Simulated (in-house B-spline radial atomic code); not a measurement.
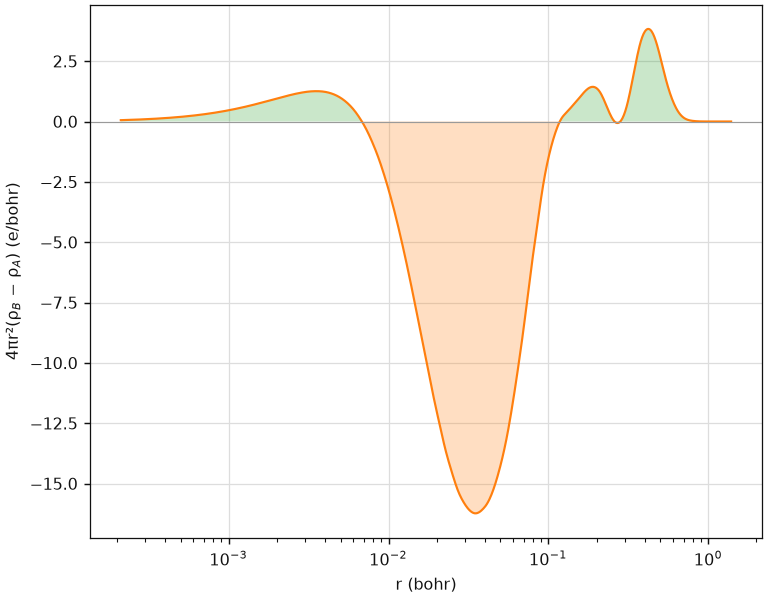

Am⁸³⁺ (Z = 95, 12 electrons) was computed in two configurations: [He] 2s2 2p5 3s2 5d1 (open shells shared over both j by 2j + 1); [Ne] 3s1 3p1 (open shells shared over both j by 2j + 1). The calculation used an in-house B-spline radial code at this level: Dirac-Hartree-Fock, average of configuration, Fermi nucleus, basis-set limit.

The plot shows the radial density of run B less that of run A; on the logarithmic r axis, areas aren't charges.

Which run is A and which is B? Where does the charge move?

A is [Ne] 3s1 3p1 (open shells shared over both j by 2j + 1); B is [He] 2s2 2p5 3s2 5d1 (open shells shared over both j by 2j + 1). B holds 0.92 electrons more than A where the difference is positive (most at r = 0.42 bohr) and 0.92 electrons fewer where it is negative (most at r = 0.035 bohr), with no net change. The energy of B less that of A is 23.19 keV.

Run times: of two timed runs behind this, the shorter needed 0.38 s of wall time and the longer 0.55 s, on one thread (processor not recorded).
